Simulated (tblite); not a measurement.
Geometry relaxation of C$_{3}$H$_{7}$F$_{3}$GeO (part 1 of 2)

The run: geometry relaxation of C$_{3}$H$_{7}$F$_{3}$GeO. Method and program: GFN2-xTB geometry optimisation, gas phase (tblite 0.8.0).

It belongs to a series of runs on one base structure; here: H on Ge replaced by OC2H5.

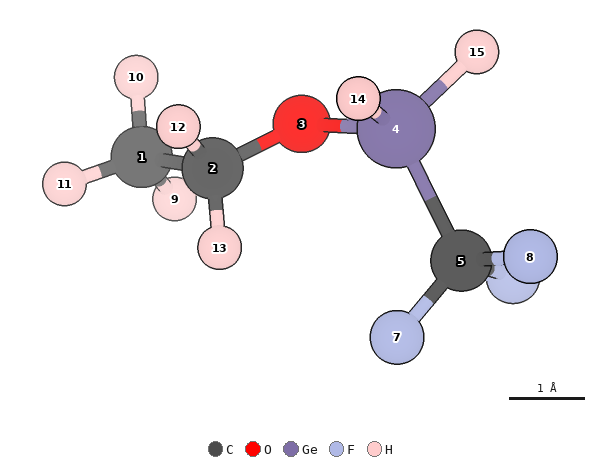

Fig. 1: The structure as given in the input (ball-and-stick view, seen at a tilt; atoms are numbered from 1 in the order of the input). Sticks mark near contacts. Bond lengths as drawn: C–C 1.53 Å, C–F 1.37 to 1.39 Å, C–Ge 1.96 Å, C–H 1.10 to 1.12 Å, C–O 1.38 Å, Ge–H 1.53 to 1.54 Å and Ge–O 1.79 Å.

### Input
```
{"job": {"kind": "relax", "xc": "GFN2-xTB", "basis": "xTB"}, "charge": 0, "multiplicity": 1}
C     -2.424700    -0.553100     0.674000
C     -1.150000     0.241800     0.407000
O     -0.525600    -0.370500    -0.660800
Ge     1.004200     0.412600    -1.144300
C      2.474300    -0.123100     0.040900
F      2.727900    -1.474100    -0.092400
F      2.273100     0.225800     1.345300
F      3.592900     0.579600    -0.400900
H     -2.127200    -1.589300     0.966200
H     -3.043300    -0.661500    -0.250800
H     -3.060900    -0.081900     1.460000
H     -1.468900     1.261100     0.125800
H     -0.520500     0.334500     1.316300
H      0.900400     1.929800    -1.259000
H      1.343800    -0.123700    -2.549400
```

The first line tells a small driver script what to run in tblite; the rest is the geometry in Å.

Run on 1 CPU thread, shared host.

Launch command:
```bash
OMP_NUM_THREADS=1 python <driver script> task.json out
```

### Log
```
step      E/eV     max force
  0    -821.37027    1.976
  1    -821.60356    1.045
  2    -821.69391    0.797
  3    -821.72337    0.412
  4    -821.74415    0.387
  5    -821.75226    0.345
  6    -821.76273    0.303
  7    -821.77098    0.241
  8    -821.77716    0.181
  9    -821.78096    0.168
 10    -821.78468    0.144
 11    -821.78884    0.185
 12    -821.79307    0.183
 13    -821.79615    0.131
 14    -821.79822    0.138
 15    -821.80012    0.140
 16    -821.80195    0.120
 17    -821.80348    0.086
 18    -821.80489    0.087
 19    -821.80672    0.106
 20    -821.80944    0.165
 21    -821.81278    0.169
 22    -821.81558    0.119
 23    -821.81741    0.102
 24    -821.81873    0.119
 25    -821.82016    0.119
 26    -821.82189    0.111
 27    -821.82335    0.084
 28    -821.82428    0.068
 29    -821.82495    0.075
 30    -821.82568    0.076
 31    -821.82656    0.084
 32    -821.82740    0.084
 33    -821.82811    0.071
 34    -821.82877    0.076
 35    -821.82946    0.076
 36    -821.83016    0.074
 37    -821.83074    0.056
 38    -821.83112    0.039
 39    -821.83137    0.033
 40    -821.83157    0.039
 41    -821.83181    0.047
 42    -821.83207    0.047
 43    -821.83233    0.049
 44    -821.83256    0.043
 45    -821.83277    0.041
 46    -821.83297    0.045
 47    -821.83314    0.032
 48    -821.83328    0.028
 49    -821.83341    0.029
 50    -821.83354    0.044
 51    -821.83367    0.041
 52    -821.83378    0.026
 53    -821.83388    0.027
 54    -821.83401    0.033
 55    -821.83422    0.058
 56    -821.83450    0.071
 57    -821.83479    0.059
 58    -821.83503    0.035
 59    -821.83523    0.037
 60    -821.83545    0.048
 61    -821.83565    0.044
 62    -821.83582    0.032
 63    -821.83599    0.038
 64    -821.83617    0.041
 65    -821.83638    0.044
 66    -821.83660    0.035
 67    -821.83678    0.035
 68    -821.83695    0.033
 69    -821.83712    0.044
 70    -821.83731    0.040
 71    -821.83741    0.024
 72    -821.83747    0.019
 73    -821.83751    0.014
 74    -821.83755    0.021
 75    -821.83759    0.020
 76    -821.83761    0.012
 77    -821.83762    0.007
```

### Trajectory as extended XYZ (Å, eV, eV/Å), 15 of the 78 frames kept, from step=0 to step=77
```
15
Properties=species:S:1:pos:R:3:forces:R:3 step=0 energy=-821.37027
C    -2.4247   -0.5531    0.6740   -0.5720  -0.8140   0.2950
C    -1.1500    0.2418    0.4070   -1.6070   0.7200   0.8970
O    -0.5256   -0.3705   -0.6608    1.6100   0.0750  -0.9030
Ge    1.0042    0.4126   -1.1443   -0.8090  -0.1430  -1.7510
C     2.4743   -0.1231    0.0409    0.9820  -0.0060   0.2050
F     2.7279   -1.4741   -0.0924    0.0470   1.6360   0.6180
F     2.2731    0.2258    1.3453    0.5570  -0.7080  -0.9310
F     3.5929    0.5796   -0.4009   -0.8700  -1.0460   0.7610
H    -2.1272   -1.5893    0.9662   -0.3840   0.8060  -0.0190
H    -3.0433   -0.6615   -0.2508    0.6400   0.2850   0.6680
H    -3.0609   -0.0819    1.4600    0.6360  -0.4350  -0.5460
H    -1.4689    1.2611    0.1258    0.1610   0.0710   0.0980
H    -0.5205    0.3345    1.3163   -0.2180  -0.2520  -0.2620
H     0.9004    1.9298   -1.2590   -0.0310  -0.1820   0.3130
H     1.3438   -0.1237   -2.5494   -0.1420  -0.0050   0.5570
15
Properties=species:S:1:pos:R:3:forces:R:3 step=6 energy=-821.76273
C    -2.4313   -0.5741    0.6769   -0.1010  -0.0670  -0.0020
C    -1.1938    0.2604    0.4094   -0.1460   0.0270   0.1340
O    -0.4711   -0.3235   -0.6710    0.0630   0.0360  -0.1980
Ge    0.9850    0.4257   -1.2373    0.1440  -0.0990  -0.0570
C     2.4772   -0.0955    0.0154    0.2830  -0.0700   0.0840
F     2.7475   -1.4107   -0.0423   -0.0470  -0.0520  -0.0960
F     2.3021    0.1813    1.3189   -0.1230   0.1360  -0.0240
F     3.6119    0.5328   -0.3544    0.0500   0.0200   0.0520
H    -2.1515   -1.5790    0.9907   -0.0130   0.0960  -0.0430
H    -3.0204   -0.6447   -0.2351   -0.0030  -0.0340   0.0410
H    -3.0354   -0.1106    1.4557    0.0750  -0.0330  -0.0470
H    -1.4781    1.2844    0.1381   -0.0580   0.0230   0.0620
H    -0.5634    0.3038    1.3019    0.0090   0.0000   0.1100
H     0.8890    1.9223   -1.2277   -0.0270   0.1360   0.0210
H     1.3278   -0.1644   -2.5612   -0.1080  -0.1180  -0.0360
15
Properties=species:S:1:pos:R:3:forces:R:3 step=11 energy=-821.78884
C    -2.4382   -0.5805    0.6707    0.0660   0.0230  -0.0140
C    -1.2058    0.2643    0.4156    0.1350   0.0290  -0.0860
O    -0.4661   -0.2808   -0.6895   -0.0390   0.0320   0.1140
Ge    1.0162    0.4263   -1.2588   -0.1090   0.1140   0.0960
C     2.5128   -0.0943    0.0111   -0.0400   0.0350  -0.0670
F     2.7537   -1.4157   -0.0472    0.0400   0.0470   0.0420
F     2.2807    0.2043    1.3031   -0.0270  -0.0160  -0.0630
F     3.6596    0.5254   -0.3197    0.0720  -0.0510   0.0540
H    -2.1550   -1.5763    0.9882    0.0470  -0.1270  -0.0220
H    -3.0297   -0.6538   -0.2343   -0.0680  -0.0160  -0.0580
H    -3.0262   -0.1191    1.4563   -0.0840   0.0350   0.0330
H    -1.4990    1.2907    0.1655   -0.0240   0.0170   0.0500
H    -0.5814    0.2931    1.3163    0.0100  -0.0130  -0.0350
H     0.8848    1.9384   -1.2185    0.0980  -0.0970  -0.0780
H     1.2891   -0.2141   -2.5808   -0.0770  -0.0130   0.0350
15
Properties=species:S:1:pos:R:3:forces:R:3 step=16 energy=-821.80195
C    -2.4367   -0.5870    0.6652   -0.0240  -0.0080   0.0030
C    -1.2065    0.2718    0.4197   -0.0840  -0.0200   0.0770
O    -0.4650   -0.2534   -0.6827    0.0010   0.0030   0.0080
Ge    1.0161    0.4363   -1.2574    0.0670  -0.0620  -0.0510
C     2.5329   -0.0863   -0.0052   -0.0230  -0.0100   0.0240
F     2.7643   -1.4089   -0.0433   -0.0210  -0.0230   0.0060
F     2.2533    0.2196    1.2773   -0.0090   0.0090   0.0210
F     3.7037    0.5089   -0.2857   -0.0360   0.0290  -0.0210
H    -2.1462   -1.5901    0.9709   -0.0120   0.0670  -0.0190
H    -3.0417   -0.6620   -0.2364    0.0820   0.0290   0.0110
H    -3.0324   -0.1247    1.4506    0.0230  -0.0910  -0.0170
H    -1.5153    1.3010    0.1962    0.0300  -0.0150   0.0000
H    -0.5819    0.2862    1.3194   -0.0140   0.0090   0.0190
H     0.9153    1.9373   -1.2413    0.0630   0.0820  -0.0610
H     1.2357   -0.2406   -2.5693   -0.0410   0.0030   0.0000
15
Properties=species:S:1:pos:R:3:forces:R:3 step=22 energy=-821.81558
C    -2.4359   -0.5957    0.6598    0.0390  -0.0300  -0.0080
C    -1.2151    0.2803    0.4517    0.0890   0.0530  -0.0120
O    -0.4578   -0.2133   -0.6561    0.0500   0.0470  -0.0300
Ge    1.0268    0.4430   -1.2703   -0.0630   0.0470  -0.0280
C     2.5339   -0.0855   -0.0083   -0.0150  -0.0050   0.0120
F     2.7619   -1.4088   -0.0259   -0.0220   0.0030   0.0060
F     2.2200    0.2366    1.2632    0.0060  -0.0070   0.0330
F     3.7117    0.5065   -0.2630   -0.0490   0.0110  -0.0300
H    -2.1328   -1.5979    0.9405    0.0380  -0.1030  -0.0340
H    -3.0109   -0.6483   -0.2591   -0.0510  -0.0020  -0.0110
H    -3.0517   -0.1875    1.4560   -0.0140   0.0530  -0.0290
H    -1.5191    1.3086    0.2353   -0.0610   0.0720   0.0440
H    -0.5947    0.2842    1.3509    0.0140   0.0010   0.1030
H     1.0133    1.9621   -1.3259    0.0010  -0.1190  -0.0080
H     1.1461   -0.2762   -2.5707    0.0370  -0.0230  -0.0090
15
Properties=species:S:1:pos:R:3:forces:R:3 step=28 energy=-821.82428
C    -2.4207   -0.6079    0.6508   -0.0140   0.0270  -0.0090
C    -1.2105    0.2969    0.4807   -0.0060  -0.0090  -0.0260
O    -0.4497   -0.1649   -0.6376   -0.0300   0.0250   0.0080
Ge    1.0306    0.4428   -1.2873   -0.0210   0.0020   0.0410
C     2.5191   -0.0850   -0.0057   -0.0080  -0.0010  -0.0130
F     2.7490   -1.4080   -0.0132    0.0020   0.0050   0.0070
F     2.2021    0.2436    1.2642    0.0040  -0.0040  -0.0180
F     3.6942    0.5115   -0.2638   -0.0070  -0.0110   0.0000
H    -2.1124   -1.6195    0.9018    0.0260   0.0370  -0.0090
H    -2.9963   -0.6402   -0.2697    0.0290  -0.0010  -0.0520
H    -3.0550   -0.2175    1.4411    0.0110  -0.0200   0.0600
H    -1.5357    1.3256    0.2849   -0.0040  -0.0160   0.0660
H    -0.6020    0.2873    1.3927   -0.0090  -0.0020  -0.0580
H     1.0750    1.9508   -1.3872   -0.0190   0.0040  -0.0140
H     1.1078   -0.3075   -2.5736    0.0460  -0.0360   0.0170
15
Properties=species:S:1:pos:R:3:forces:R:3 step=33 energy=-821.82811
C    -2.4176   -0.6087    0.6431    0.0150  -0.0090   0.0170
C    -1.2152    0.3068    0.4914   -0.0120   0.0180   0.0280
O    -0.4589   -0.1324   -0.6351   -0.0480   0.0100  -0.0520
Ge    1.0275    0.4412   -1.2895    0.0190   0.0080  -0.0320
C     2.5115   -0.0852   -0.0070   -0.0040  -0.0040   0.0140
F     2.7422   -1.4079   -0.0064    0.0040  -0.0090  -0.0110
F     2.1925    0.2472    1.2612    0.0090   0.0150   0.0120
F     3.6864    0.5109   -0.2665    0.0050  -0.0080   0.0050
H    -2.0920   -1.6185    0.8770   -0.0020  -0.0040  -0.0030
H    -2.9812   -0.6355   -0.2869   -0.0060   0.0290   0.0550
H    -3.0493   -0.2393    1.4471   -0.0260  -0.0430  -0.0370
H    -1.5500    1.3376    0.3339    0.0120   0.0260  -0.0460
H    -0.6038    0.2839    1.3985    0.0340  -0.0370   0.0170
H     1.0938    1.9451   -1.4207   -0.0120   0.0170  -0.0140
H     1.1097   -0.3374   -2.5619    0.0120  -0.0090   0.0480
15
Properties=species:S:1:pos:R:3:forces:R:3 step=38 energy=-821.83112
C    -2.4114   -0.6102    0.6424   -0.0110  -0.0070   0.0000
C    -1.2180    0.3183    0.5022    0.0150  -0.0130  -0.0260
O    -0.4795   -0.0987   -0.6473    0.0280   0.0210  -0.0030
Ge    1.0253    0.4442   -1.2927   -0.0130   0.0050   0.0170
C     2.5052   -0.0853   -0.0048    0.0060   0.0170   0.0120
F     2.7365   -1.4084   -0.0033   -0.0330   0.0130   0.0050
F     2.1885    0.2533    1.2621    0.0100  -0.0150   0.0260
F     3.6819    0.5069   -0.2660    0.0040   0.0080  -0.0050
H    -2.0745   -1.6202    0.8562    0.0020  -0.0180  -0.0060
H    -2.9727   -0.6226   -0.2875   -0.0300   0.0010  -0.0070
H    -3.0562   -0.2701    1.4468   -0.0040   0.0080   0.0270
H    -1.5553    1.3516    0.3618    0.0160  -0.0150   0.0160
H    -0.5947    0.2708    1.4017    0.0150   0.0140  -0.0330
H     1.1058    1.9458   -1.4537    0.0030  -0.0070  -0.0080
H     1.1149   -0.3675   -2.5398   -0.0080  -0.0140  -0.0140
```

Cost: the GFN2-xTB geometry optimisation behind this (15 atoms in its input) took 0.5 s on one thread of Arm Neoverse V1, with a peak memory of 0.17 GiB. The machine was shared, so the time is rough.
